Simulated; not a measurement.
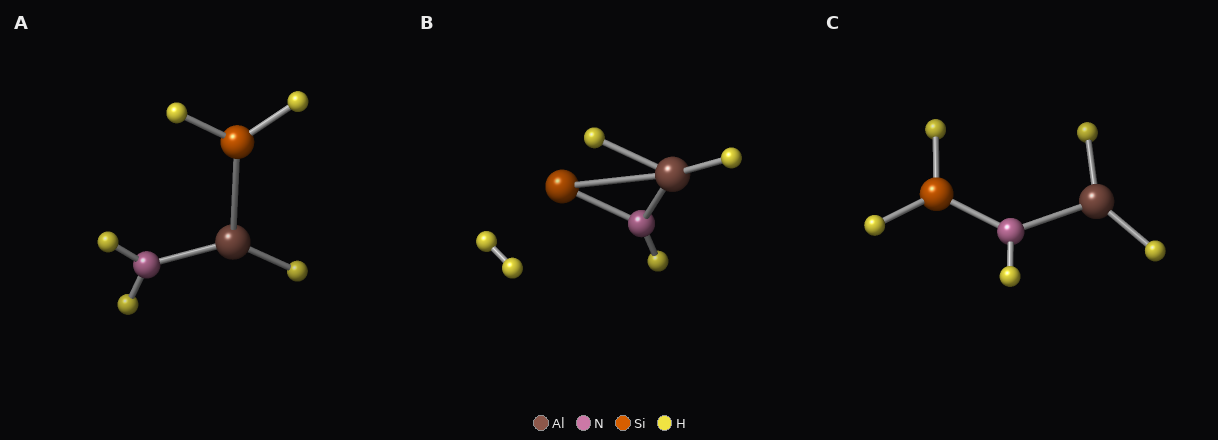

3 stationary structures of one formula. State: charge +1, singlet. Geometries: PBE-D4/def2-SVP. Electronic energies: PBE-D4/def2-SVP, without zero-point energy. No frequency run is at hand to confirm each as a minimum. Each is one conformer, not always the lowest.

> Which structure is the most stable?

C is lowest (Cs); B lies 77.5 kJ/mol above it (C1), A lies 88.0 kJ/mol above it (Cs).

Timing: 3 timed runs behind this (inputs of 8 atoms) took 7.5 to 31 s of wall time each, on 2 threads of Intel Xeon Platinum 8488C. The hosts were shared, and the program was a development build.
